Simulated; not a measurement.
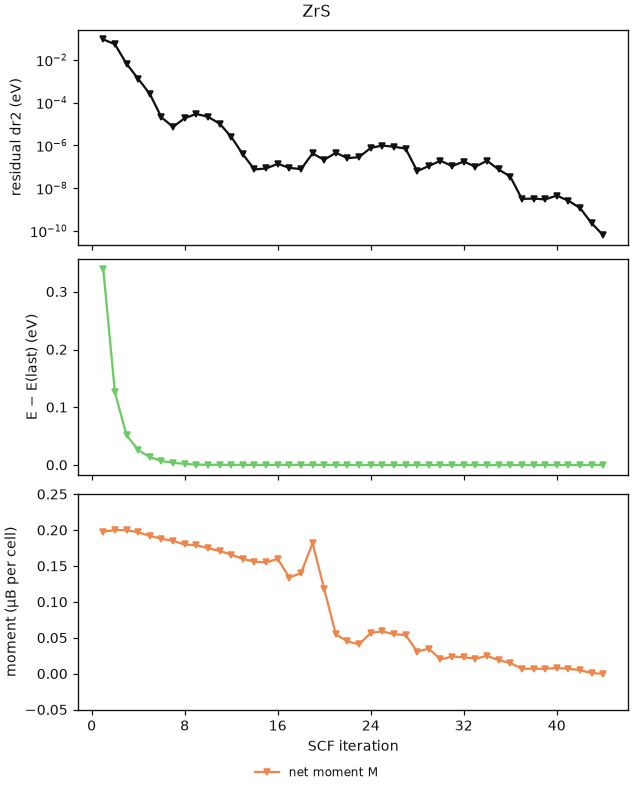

The plot shows the SCF iterations of a calculation: density residual dr2, Harris–Foulkes energy less its last value, magnetic moments. dr2 is the charge part; the magnetisation has a residual of its own.

ZrS (2 atoms in the cell), run with an electronic-structure code.

```
crystal:
  lattice:
    - [0.0, 2.6134080416, 2.6134080416]
    - [2.6134080416, 0.0, 2.6134080416]
    - [2.6134080416, 2.6134080416, 0.0]
  atoms:
    - { symbol: Zr, position: [0.5, 0.5, 0.5], spin: 0.2 }
    - { symbol: S, position: [0.0, 0.0, 0.0], spin: 0.2 }
basis:
  ecutwfc: 420
  ecutrho_ratio: 4
kpoints:
  mp_grid: { grid: [12, 12, 12] }
hamiltonian:
  xc: r2scan
  hubbard: { sites: [{ species: Zr, l: d, u_eff: 2.0 }], double_counting: fll }
scf:
  occupations: { method: gaussian, width: 0.05 }
output:
  forces: true
  stress: true
  write_density: true
  write_potential: true
  elf: true
  volumetric_format: npy
magnetization:
  spin_polarized: true
```

Run as:
```bash
dft run input.yaml --threads 4 --pin off --max-ram 7168MiB --backend cpu --events-out ev --progress --plain --runs-dir out
```

### How did this run end?

It converged, after 44 iterations. The residual saws up and down around 1.9 × 10⁻⁷ from about step 13 to 35 before it settles. The program keeps the magnetisation out of the quasi-Newton mixer until iteration 7 and then restarts the mixer with it. The program put off closing at iteration 35, as the moment had not settled.

### Read the residual at the first and at the last step drawn.

It starts near 0.09 and ends near 6 × 10⁻¹¹ eV.

### How do the moments develop?

The net moment goes from 0.20 to 0.00 μB per cell, so the magnetism dies out.

Cost: the run behind this (2 atoms in its input) took 17 s of wall time on 4 threads of Arm Neoverse V1, with a peak memory of 0.46 GiB. The host was shared, and the program was a development build.
